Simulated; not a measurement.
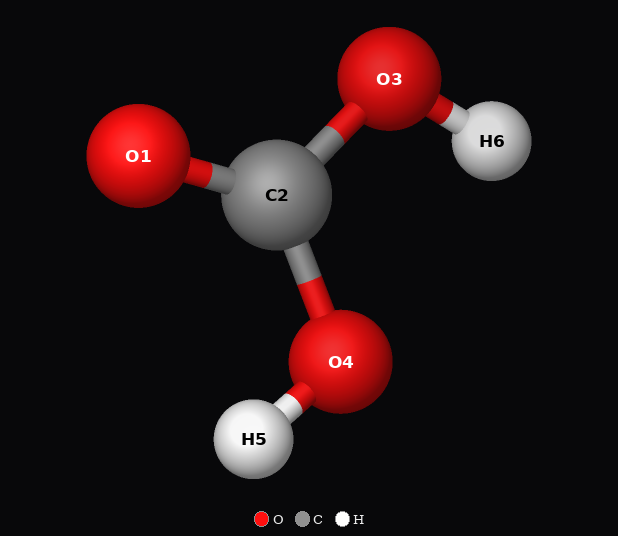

The geometry was computed by an optimisation with PBE0-D4/def2-TZVP.

Estimate the angles O1–C2–O3, O1–C2–O4, O3–C2–O4, C2–O3–H6, C2–O4–H5.

```json
{"angle": "O1–C2–O3", "degrees": "124.2"}
{"angle": "O1–C2–O4", "degrees": "125.1"}
{"angle": "O3–C2–O4", "degrees": "110.7"}
{"angle": "C2–O3–H6", "degrees": "109.3"}
{"angle": "C2–O4–H5", "degrees": "106.7"}
```

Run time: the PBE0-D4/def2-TZVP relaxation behind this (6 atoms in its input) took 5.5 s on 4 threads of Arm Neoverse V2. The host was shared, and the program was a development build.
